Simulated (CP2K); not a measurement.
# The O K edge of 1,3-dioxolane in the gas phase

The O K edge of one free molecule of 1,3-dioxolane (C₃H₆O₂), computed by linear-response time-dependent DFT in CP2K (PBE with 45 % exact exchange, aug-cc-pVDZ basis) at a relaxed geometry; the core level is corrected by the GW2X method. Each line is drawn as a Gaussian of 0.5 eV full width. The dashed line marks the ionisation threshold.

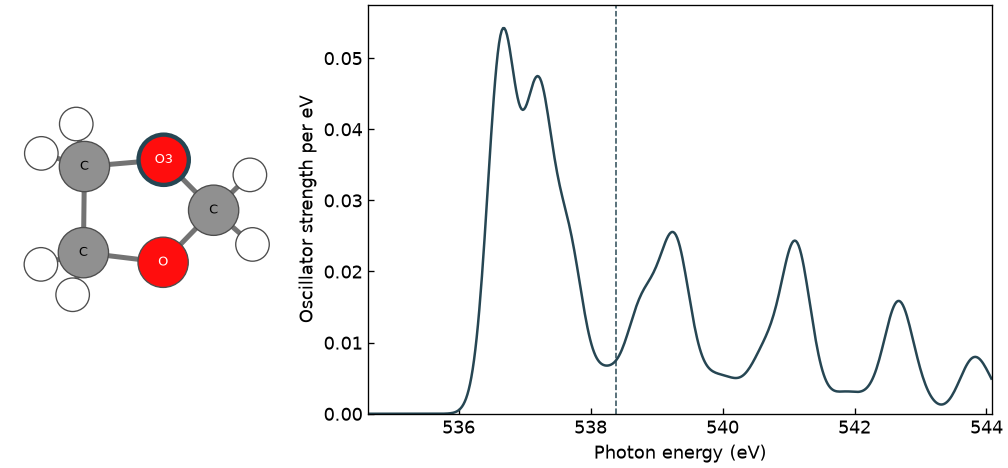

The first maximum lies at 536.7 eV, 1.7 eV below the threshold at 538.4 eV. O3 stands for two atoms with the same bonds; the curves are for one atom. Vibrations and relativity are left out; lines and thresholds can be off by up to about 3 eV. Lines above the threshold stand for a continuum and depend on the basis set.

The run (CP2K, core-level spectrum, PBEh(45%), all-electron, C3H6O2, 11 atoms, basis aug-cc-pVDZ) took 16 s on 2 threads of Arm Neoverse V2, shared host.
